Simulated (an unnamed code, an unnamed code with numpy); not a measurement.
# AlGaN2 (invented, alpha-NaFeO2 type): doping and the phonons, part 2 of 2

Does heavy doping soften AlGaN2 (invented, alpha-NaFeO2 type)? The cell was relaxed beforehand at this level; its volume lies 4.5 % over that of the starting entry.

unnamed code; DFT PBEsol, scalar-relativistic, plane waves, PAW.

So far. Step 2 (Tighter thresholds): Little changed from the start: no atom moved by 0.005 Å and no cell edge by 0.1 %. The relaxed cell has a = 2.924, c = 14.326 Å (conventional setting).

## 7. Self-consistent run, charge -0.04 e/cell

input.yaml

```yaml
crystal:
  lattice:
    - [1.4621514203, 0.8441735161, 4.7754313581]
    - [-1.4621514203, 0.8441735161, 4.7754313581]
    - [0.0, -1.6883470322, 4.7754313581]
  atoms:
    - { symbol: Al, position: [1.0, 0.0, 0.0] }
    - { symbol: Ga, position: [0.5, 0.5, 0.5] }
    - { symbol: "N", position: [0.2534041607, 0.2534041607, 0.2534041607] }
    - { symbol: "N", position: [0.7465958393, 0.7465958393, 0.7465958393] }
total_charge: -0.04
kpoints:
  mp_grid: { grid: [12, 12, 12] }
hamiltonian:
  xc: pbesol
scf:
  occupations: { method: fermi_dirac, width: 0.05 }
  n_extra_bands: 10
output:
  forces: true
  stress: true
  eigenvalues: true
  populations: true
```

Launch:

```sh
> dft run input.yaml --threads 4 --pin off --max-ram 8192MiB --backend cpu --events-out ev --progress --plain --runs-dir out
```

Numbers of over 12 decimals in the logs are rounded to 6 here.

The log of the run:

```text
[...]
Crystal: 4 atoms, lattice volume = 35.366 Å³
Basis set: ecut = 420 eV, 675 PW (Γ), FFT grids on a1−a3, a2−a3, a3, exchange–correlation on 40×40×72 points (8 copies of the dense FFT grid, shifted against one another)
Bands: 24, of which v1, the nominal top of the filled ones, is band 13 counted from 1 (12 counted from 0)
Symmetry: 12 space group operations
[...]
k-point 2: bands = [... 9 lower, 10.0323, 11.1006, 11.5054, 11.7710, 17.3199, 18.8135, 20.3962, 22.9090, ... 7 higher]
  k-point 188: bands = [... 9 lower, 11.3183, 11.3183, 12.0885, 12.0885, 17.9032, 18.0172, 21.9185, 23.2660, ... 7 higher]
--- Löwdin populations: 4 sites ---
  site symbol       q [e]
     0     Al      1.9443
     1     Ga     12.2358
     2      N      5.8691
     3      N      5.8691
  spilling = 0.004675 (of n_electrons = 26.040000)
[key lines of the parts left out:]
SCF converged after 6 iterations
Free energy (F): -5027.054175 eV
Fermi energy:    14.930936 eV
P = ⅓ Tr σ = 0.3607 GPa (3.607 kbar)
```

Run time: 2.4 s. Hardware: 4 threads of Arm Neoverse V2, shared host; peak memory 0.49 GiB.

## 8. Phonons, charge -0.04 e/cell

Changes to input.yaml since step 7:

```diff
@@ -19,5 +19,4 @@
 output:
-  forces: true
-  stress: true
   eigenvalues: true
-  populations: true
+phonons:
+  method: dfpt
```

The log of the run:

```text
[...]
Crystal: 4 atoms, lattice volume = 35.366 Å³
Basis set: ecut = 420 eV, 675 PW (Γ), exchange–correlation on 72×72×72 points (8 copies of the dense FFT grid, shifted against one another)
Bands: 24, of which v1, the nominal top of the filled ones, is band 13 counted from 1 (12 counted from 0)
Symmetry: 12 space group operations
k-points: 476 of 1728 (irreducible under 2 space group operations, time reversal used)
[...]
k-point 1: bands = [... 9 lower, 11.3186, 11.4047, 11.8122, 11.9387, 16.4292, 18.0216, 21.1431, 22.3264, ... 7 higher]
  k-point 2: bands = [... 9 lower, 10.0323, 11.1006, 11.5054, 11.7710, 17.3200, 18.8135, 20.3962, 22.9090, ... 7 higher]
  k-point 475: bands = [... 9 lower, 11.3183, 11.3183, 12.0884, 12.0884, 17.9032, 18.0172, 21.9185, 23.2660, ... 7 higher]
[...]
ASR residual: 8.797e-5 → 0.000e0 eV/Å²; symmetrization residual: 3.319e-5 eV/Å²
  ASR residual per site (eV/Å²): 1.84e-5 8.80e-5 3.92e-5 3.92e-5
[...]
[key lines of the parts left out:]
SCF converged after 8 iterations
Free energy (F): -5027.054175 eV
Fermi energy:    14.930938 eV
```

Run time: 66 s. Hardware: 4 threads; peak memory 1.4 GiB.

## 9. Ground state, charge 0 e/cell

Changes to input.yaml since step 8:

```diff
@@ -10,3 +10,2 @@
     - { symbol: "N", position: [0.7465958393, 0.7465958393, 0.7465958393] }
-total_charge: -0.04
 kpoints:
@@ -19,4 +18,5 @@
 output:
+  forces: true
+  stress: true
   eigenvalues: true
-phonons:
-  method: dfpt
+  populations: true
```

The log of the run:

```text
[...]
Crystal: 4 atoms, lattice volume = 35.366 Å³
Basis set: ecut = 420 eV, 675 PW (Γ), FFT grids on a1−a3, a2−a3, a3, exchange–correlation on 40×40×72 points (8 copies of the dense FFT grid, shifted against one another)
Bands: 23, of which v1, the nominal top of the filled ones, is band 13 counted from 1 (12 counted from 0)
Symmetry: 12 space group operations
[...]
k-point 2: bands = [... 9 lower, 10.0410, 11.1092, 11.5139, 11.7787, 17.3262, 18.8245, 20.4048, 22.9236, ... 6 higher]
  k-point 188: bands = [... 9 lower, 11.3274, 11.3274, 12.0963, 12.0963, 17.9105, 18.0286, 21.9295, 23.2727, ... 6 higher]
--- Löwdin populations: 4 sites ---
  site symbol       q [e]
     0     Al      1.9305
     1     Ga     12.2161
     2      N      5.8662
     3      N      5.8662
  spilling = 0.004653 (of n_electrons = 26.000000)
[key lines of the parts left out:]
SCF converged after 6 iterations
Free energy (F): -5027.644859 eV
Fermi energy:    13.352160 eV
P = ⅓ Tr σ = 0.0053 GPa (0.053 kbar)
```

Wall time 2.1 s (4 threads); peak memory 0.49 GiB; 7.8 s of CPU time.

At this level the gap is 2.32 eV on the k-mesh of the self-consistent run, which can miss the band edges.

## 10. Phonons, charge 0 e/cell

Changes to input.yaml since step 9:

```diff
@@ -18,5 +18,4 @@
 output:
-  forces: true
-  stress: true
   eigenvalues: true
-  populations: true
+phonons:
+  method: dfpt
```

The log of the run:

```text
[...]
Crystal: 4 atoms, lattice volume = 35.366 Å³
Basis set: ecut = 420 eV, 675 PW (Γ), exchange–correlation on 72×72×72 points (8 copies of the dense FFT grid, shifted against one another)
Bands: 23, of which v1, the nominal top of the filled ones, is band 13 counted from 1 (12 counted from 0)
Symmetry: 12 space group operations
k-points: 476 of 1728 (irreducible under 2 space group operations, time reversal used)
[...]
k-point 1: bands = [... 9 lower, 11.3270, 11.4133, 11.8205, 11.9465, 16.4362, 18.0334, 21.1511, 22.3340, ... 6 higher]
  k-point 2: bands = [... 9 lower, 10.0410, 11.1092, 11.5139, 11.7787, 17.3262, 18.8245, 20.4048, 22.9236, ... 6 higher]
  k-point 475: bands = [... 9 lower, 11.3274, 11.3274, 12.0963, 12.0963, 17.9104, 18.0286, 21.9296, 23.2727, ... 6 higher]
[...]
ASR residual: 3.919e-5 → 0.000e0 eV/Å²; symmetrization residual: 3.299e-5 eV/Å²
  ASR residual per site (eV/Å²): 2.62e-5 1.38e-5 3.92e-5 3.92e-5
[...]
[key lines of the parts left out:]
SCF converged after 8 iterations
Free energy (F): -5027.644859 eV
Fermi energy:    13.352157 eV
```

It took 66 s on 4 threads; peak memory 1.4 GiB; 4.2 min of CPU time.

## 11. Ground state, charge 0.04 e/cell

Changes to input.yaml since step 10:

```diff
@@ -10,2 +10,3 @@
     - { symbol: "N", position: [0.7465958393, 0.7465958393, 0.7465958393] }
+total_charge: 0.04
 kpoints:
@@ -18,4 +19,5 @@
 output:
+  forces: true
+  stress: true
   eigenvalues: true
-phonons:
-  method: dfpt
+  populations: true
```

The log of the run:

```text
[...]
Crystal: 4 atoms, lattice volume = 35.366 Å³
Basis set: ecut = 420 eV, 675 PW (Γ), FFT grids on a1−a3, a2−a3, a3, exchange–correlation on 40×40×72 points (8 copies of the dense FFT grid, shifted against one another)
Bands: 23, of which v1, the nominal top of the filled ones, is band 13 counted from 1 (12 counted from 0)
Symmetry: 12 space group operations
[...]
k-point 2: bands = [... 9 lower, 10.0269, 11.0930, 11.4957, 11.7615, 17.3173, 18.8297, 20.4073, 22.9352, ... 6 higher]
  k-point 188: bands = [... 9 lower, 11.3091, 11.3091, 12.0766, 12.0766, 17.9037, 18.0305, 21.9318, 23.2847, ... 6 higher]
--- Löwdin populations: 4 sites ---
  site symbol       q [e]
     0     Al      1.9237
     1     Ga     12.2086
     2      N      5.8541
     3      N      5.8541
  spilling = 0.004602 (of n_electrons = 25.960000)
[key lines of the parts left out:]
SCF converged after 7 iterations
Free energy (F): -5028.131642 eV
Fermi energy:    12.099718 eV
P = ⅓ Tr σ = 1.0699 GPa (10.699 kbar)
```

It took 2.2 s on 4 threads; peak memory 0.49 GiB; 8 s of CPU time.

## 12. Phonons, charge 0.04 e/cell

Changes to input.yaml since step 11:

```diff
@@ -19,5 +19,4 @@
 output:
-  forces: true
-  stress: true
   eigenvalues: true
-  populations: true
+phonons:
+  method: dfpt
```

The log of the run:

```text
[...]
Crystal: 4 atoms, lattice volume = 35.366 Å³
Basis set: ecut = 420 eV, 675 PW (Γ), exchange–correlation on 72×72×72 points (8 copies of the dense FFT grid, shifted against one another)
Bands: 23, of which v1, the nominal top of the filled ones, is band 13 counted from 1 (12 counted from 0)
Symmetry: 12 space group operations
k-points: 476 of 1728 (irreducible under 2 space group operations, time reversal used)
[...]
k-point 1: bands = [... 9 lower, 11.3093, 11.3958, 11.8008, 11.9283, 16.4277, 18.0369, 21.1608, 22.3460, ... 6 higher]
  k-point 2: bands = [... 9 lower, 10.0269, 11.0930, 11.4957, 11.7615, 17.3173, 18.8297, 20.4073, 22.9352, ... 6 higher]
  k-point 475: bands = [... 9 lower, 11.3092, 11.3092, 12.0766, 12.0766, 17.9037, 18.0305, 21.9318, 23.2847, ... 6 higher]
[...]
ASR residual: 9.369e-6 → 0.000e0 eV/Å²; symmetrization residual: 3.327e-5 eV/Å²
  ASR residual per site (eV/Å²): 9.37e-6 4.07e-6 8.41e-6 8.41e-6
[...]
[key lines of the parts left out:]
SCF converged after 9 iterations
Free energy (F): -5028.131642 eV
Fermi energy:    12.099722 eV
```

It took 70 s on 4 threads; peak memory 1.4 GiB; 4.4 min of CPU time.

## 13. Ground state, charge 0.16 e/cell

Changes to input.yaml since step 12:

```diff
@@ -10,3 +10,3 @@
     - { symbol: "N", position: [0.7465958393, 0.7465958393, 0.7465958393] }
-total_charge: 0.04
+total_charge: 0.16
 kpoints:
@@ -19,4 +19,5 @@
 output:
+  forces: true
+  stress: true
   eigenvalues: true
-phonons:
-  method: dfpt
+  populations: true
```

The log of the run:

```text
[...]
Crystal: 4 atoms, lattice volume = 35.366 Å³
Basis set: ecut = 420 eV, 675 PW (Γ), FFT grids on a1−a3, a2−a3, a3, exchange–correlation on 40×40×72 points (8 copies of the dense FFT grid, shifted against one another)
Bands: 23, of which v1, the nominal top of the filled ones, is band 13 counted from 1 (12 counted from 0)
Symmetry: 12 space group operations
[...]
k-point 2: bands = [... 9 lower, 9.9865, 11.0461, 11.4429, 11.7065, 17.2907, 18.8464, 20.4159, 22.9706, ... 6 higher]
  k-point 188: bands = [... 9 lower, 11.2562, 11.2562, 12.0197, 12.0197, 17.8825, 18.0371, 21.9375, 23.3220, ... 6 higher]
--- Löwdin populations: 4 sites ---
  site symbol       q [e]
     0     Al      1.9037
     1     Ga     12.1856
     2      N      5.8178
     3      N      5.8178
  spilling = 0.004448 (of n_electrons = 25.840000)
[key lines of the parts left out:]
SCF converged after 7 iterations
Free energy (F): -5029.571214 eV
Fermi energy:    11.908460 eV
P = ⅓ Tr σ = 4.3165 GPa (43.165 kbar)
```

Wall time 2.3 s (4 threads); peak memory 0.49 GiB.

## 14. Phonons, charge 0.16 e/cell

Changes to input.yaml since step 13:

```diff
@@ -19,5 +19,4 @@
 output:
-  forces: true
-  stress: true
   eigenvalues: true
-  populations: true
+phonons:
+  method: dfpt
```

The log of the run:

```text
[...]
Crystal: 4 atoms, lattice volume = 35.366 Å³
Basis set: ecut = 420 eV, 675 PW (Γ), exchange–correlation on 72×72×72 points (8 copies of the dense FFT grid, shifted against one another)
Bands: 23, of which v1, the nominal top of the filled ones, is band 13 counted from 1 (12 counted from 0)
Symmetry: 12 space group operations
k-points: 476 of 1728 (irreducible under 2 space group operations, time reversal used)
[...]
k-point 1: bands = [... 9 lower, 11.2580, 11.3451, 11.7438, 11.8702, 16.4025, 18.0482, 21.1905, 22.3825, ... 6 higher]
  k-point 2: bands = [... 9 lower, 9.9865, 11.0461, 11.4429, 11.7065, 17.2906, 18.8464, 20.4159, 22.9706, ... 6 higher]
  k-point 475: bands = [... 9 lower, 11.2562, 11.2562, 12.0197, 12.0197, 17.8825, 18.0371, 21.9374, 23.3220, ... 6 higher]
[...]
ASR residual: 1.544e-5 → 0.000e0 eV/Å²; symmetrization residual: 3.328e-5 eV/Å²
  ASR residual per site (eV/Å²): 6.97e-6 9.59e-7 1.54e-5 1.54e-5
[...]
[key lines of the parts left out:]
SCF converged after 9 iterations
Free energy (F): -5029.571214 eV
Fermi energy:    11.908437 eV
```

The job ended after 68 s (4 threads; peak memory 1.4 GiB; 4.3 min of CPU time).

## 15. Self-consistent run, charge 0.4 e/cell

Changes to input.yaml since step 14:

```diff
@@ -10,3 +10,3 @@
     - { symbol: "N", position: [0.7465958393, 0.7465958393, 0.7465958393] }
-total_charge: 0.16
+total_charge: 0.4
 kpoints:
@@ -19,4 +19,5 @@
 output:
+  forces: true
+  stress: true
   eigenvalues: true
-phonons:
-  method: dfpt
+  populations: true
```

The log of the run:

```text
[...]
Crystal: 4 atoms, lattice volume = 35.366 Å³
Basis set: ecut = 420 eV, 675 PW (Γ), FFT grids on a1−a3, a2−a3, a3, exchange–correlation on 40×40×72 points (8 copies of the dense FFT grid, shifted against one another)
Bands: 23, of which v1, the nominal top of the filled ones, is band 13 counted from 1 (12 counted from 0)
Symmetry: 12 space group operations
[...]
k-point 2: bands = [... 9 lower, 9.9079, 10.9546, 11.3401, 11.5948, 17.2388, 18.8813, 20.4356, 23.0428, ... 6 higher]
  k-point 188: bands = [... 9 lower, 11.1529, 11.1529, 11.9088, 11.9088, 17.8398, 18.0519, 21.9508, 23.3470, ... 6 higher]
--- Löwdin populations: 4 sites ---
  site symbol       q [e]
     0     Al      1.8646
     1     Ga     12.1393
     2      N      5.7450
     3      N      5.7450
  spilling = 0.004141 (of n_electrons = 25.600000)
[key lines of the parts left out:]
SCF converged after 8 iterations
Free energy (F): -5032.394085 eV
Fermi energy:    11.626206 eV
P = ⅓ Tr σ = 11.0006 GPa (110.006 kbar)
```

The job ended after 2.5 s (4 threads; peak memory 0.49 GiB).

## 16. Phonons, charge 0.4 e/cell

Changes to input.yaml since step 15:

```diff
@@ -19,5 +19,4 @@
 output:
-  forces: true
-  stress: true
   eigenvalues: true
-  populations: true
+phonons:
+  method: dfpt
```

The log of the run:

```text
[...]
Crystal: 4 atoms, lattice volume = 35.366 Å³
Basis set: ecut = 420 eV, 675 PW (Γ), exchange–correlation on 72×72×72 points (8 copies of the dense FFT grid, shifted against one another)
Bands: 23, of which v1, the nominal top of the filled ones, is band 13 counted from 1 (12 counted from 0)
Symmetry: 12 space group operations
k-points: 476 of 1728 (irreducible under 2 space group operations, time reversal used)
[...]
k-point 1: bands = [... 9 lower, 11.1581, 11.2464, 11.6327, 11.7528, 16.3544, 18.0730, 21.2503, 22.4566, ... 6 higher]
  k-point 2: bands = [... 9 lower, 9.9079, 10.9546, 11.3401, 11.5948, 17.2388, 18.8813, 20.4356, 23.0428, ... 6 higher]
  k-point 475: bands = [... 9 lower, 11.1529, 11.1529, 11.9088, 11.9088, 17.8398, 18.0519, 21.9508, 23.3470, ... 6 higher]
[...]
ASR residual: 3.066e-5 → 0.000e0 eV/Å²; symmetrization residual: 3.155e-5 eV/Å²
  ASR residual per site (eV/Å²): 6.94e-6 4.69e-6 3.07e-5 3.07e-5
[...]
[key lines of the parts left out:]
SCF converged after 9 iterations
Free energy (F): -5032.394085 eV
Fermi energy:    11.626200 eV
```

Wall time 64 s (4 threads); peak memory 1.4 GiB; 4.1 min of CPU time.

## 17. The series

This step: DFT PBEsol, scalar-relativistic, plane waves, PAW (unnamed code with numpy post-processing).

At the cell of the ground state; adiabatic phonons, no LO-TO term. Series, by row:

| cell charge x on a uniform background (positive: holes) (e/cell) | carriers (cm^-3) | pressure change (GPa) | gap between the band sets (eV) | Fermi level - valence top (eV) | largest force component (eV/Å) | highest Γ mode (cm⁻¹) | lowest optical Γ mode (cm⁻¹) | lowest mode off Γ (cm⁻¹) |
| --- | --- | --- | --- | --- | --- | --- | --- | --- |
| -0.4 | 1.13e22 | 3.504 | 2.33 | 4.109 | 0.7876 | 620.8 | 183.7 | - |
| -0.16 | 4.52e21 | 1.39 | 2.328 | 3.511 | 0.2865 | 661.4 | 192.7 | - |
| -0.04 | 1.13e21 | 0.357 | 2.323 | 2.811 | 0.0661 | 679.1 | 196.1 | - |
| 0 | 0 | 0.001 | 2.32 | - | 4.00e-4 | 684.5 | 197 | - |
| 0.04 | 1.13e21 | 1.066 | 2.349 | -0.0085 | 0.0054 | 682.1 | 197 | - |
| 0.16 | 4.52e21 | 4.312 | 2.434 | -0.1414 | 0.0139 | 675.9 | 196.8 | - |
| 0.4 | 1.13e22 | 11 | 2.603 | -0.31 | 0.0325 | 663 | 196 | - |

Table of frequency by cell charge x on a uniform background (positive: holes):

```
cell charge x on a uniform background (positive: holes) (e/cell)  highest Γ mode (cm⁻¹)  lowest optical Γ mode (cm⁻¹)
                                                          -0.400                    621                           184
                                                          -0.160                    661                           193
                                                          -0.040                    679                           196
                                                           0.000                    684                           197
                                                           0.040                    682                           197
                                                           0.160                    676                           197
                                                           0.400                    663                           196
```

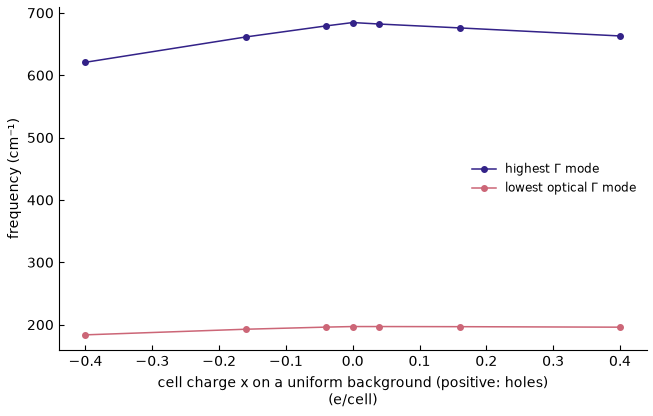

Frequency, plotted against cell charge x on a uniform background (positive: holes).

## 18. Outcome

```
cell charge x on a uniform background (positive: holes) (e/cell), first and last : -0.4 and 0.4
pressure change (GPa), first and last                                            : 3.504 and 11.00
gap between the band sets (eV), first and last                                   : 2.330 and 2.603
Fermi level - valence top (eV), first and last                                   : 4.109 and -0.31
largest force component (eV/Å), first and last                                   : 0.7876 and 0.0325
highest Γ mode (cm⁻¹), first and last                                            : 620.8 and 663
lowest optical Γ mode (cm⁻¹), first and last                                     : 183.7 and 196
```

**Reading.** With electrons at 1.1e22 cm⁻³ the highest zone-centre frequency falls by 9.3 %. With holes at 1.1e22 cm⁻³ the highest zone-centre frequency falls by 3.1 %. The highest zone-centre frequency goes from 684 to 663 cm⁻¹ at the last point. Frequencies are ranked by size, not followed by pattern, so where modes cross a single mode can soften far more than these figures show. In the members of the series only the zone centre was solved for the phonons. The ions stay at the places of the neutral crystal. The added charge is neutralised by a uniform background, so no dopant atoms are present, and the pressure of such a cell depends on that convention. Spin–orbit coupling is left out, which can shift and split bands of the heavier elements. The structure was built on a prototype and is not known to exist; its stability against other structures was not tested.

[Launcher and loader lines and one remark on files are left out of these logs.]

[Logs are printed without paths, hosts, clocks, repeated set-up lines and the standing remarks that a program may print on its own settings, such as how far it seeks lower states.]

[Hosts, paths, dates, database ids (printed as entryN), source tags and the programs' standing remarks are cut or masked in the printed files.]
